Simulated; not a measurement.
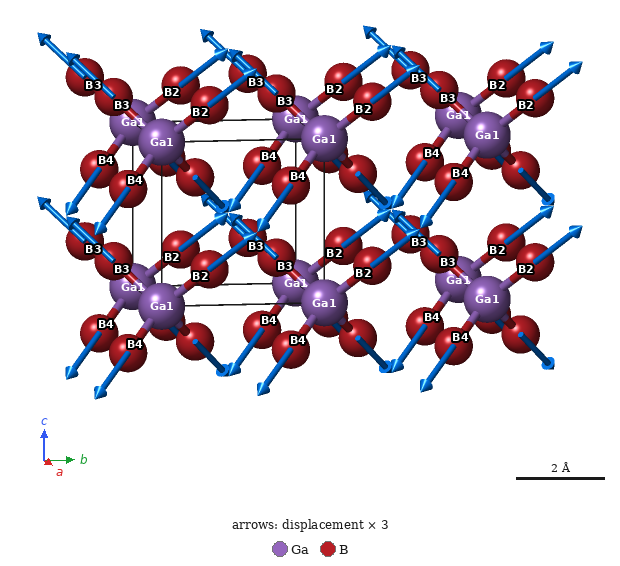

This is a relaxation of solid GaB₄ (a generated structure, set up in P-43m) (coarse preliminary run). The starting structure is drawn; blue arrows show the displacements (the part carried along by the change of the cell is left out), magnified 3 times.

Style: ball-and-stick. Shown: the cell of the calculation, repeated 1 × 2 × 1 with one cell outlined, slightly off an axis.

Theory: DFT PBE, scalar-relativistic, plane waves, PAW.

Input file:
```yaml
crystal:
  lattice:
    - [3.77862159, 0.0, 0.0]
    - [0.0, 3.77862159, 0.0]
    - [0.0, 0.0, 3.77862159]
  atoms:
    - { symbol: Ga, position: [0.0, 0.0, 0.0] }
    - { symbol: B, position: [0.25, 0.25, 0.25] }
    - { symbol: B, position: [0.75, 0.75, 0.25] }
    - { symbol: B, position: [0.25, 0.75, 0.75] }
    - { symbol: B, position: [0.75, 0.25, 0.75] }
basis:
  ecutwfc: 420
kpoints:
  mp_grid: { grid: [4, 4, 4] }
hamiltonian:
  xc: pbe
scf:
  occupations: { method: gaussian, width: 0.1 }
  lower_state_search: "off"
output:
  forces: true
  stress: true
  eigenvalues: true
relax:
  adjacent_minimum: "off"
  f_tol: 0.04
  max_steps: 70
  cell: { stress_tol: 0.4 }
```

Run as
```bash
dft run input.yaml --threads 1 --pin off --max-ram 2048MiB --backend cpu --events-out ev --progress --plain --runs-dir out
```

Q: Atoms of which element are displaced furthest, and by how much?

A: Boron: up to 0.54 Å, against 0.00 Å for gallium.

Q: What did the optimiser do to the structure, and how much energy did it gain?

A: The largest moves relative to the cell, 0.54 Å, are those of B2, B3, B4 and B5. B2 goes along [1 1 1]. Ga stays in place. The volume changes by −4.8 %, with a = b = c 3.779 → 3.717 Å (−1.6 %). Among the contacts that change: B2–B3 2.672 → 1.742 Å, Ga1–B2 1.636 → 2.152 Å. The space group stays P-43m (No. 215). The energy falls by 2679 meV per atom in 6 accepted moves (7 points after the start). The largest force component goes from 7.5 to 0.00089 eV/Å. The pressure goes from 52.72 to 0.11 GPa. At 1 point the geometry stayed and the basis and grid were re-selected for the new cell (energy shift of 0.6 meV per atom at most each time). Cost: 5.7 s on 1 thread of Intel(R) Xeon(R) 6975P-C (Granite Rapids), with other jobs on the host, peak memory 0.34 GiB.

Limits of the set-up: the k-point mesh may be coarse for a cell with partly filled bands.
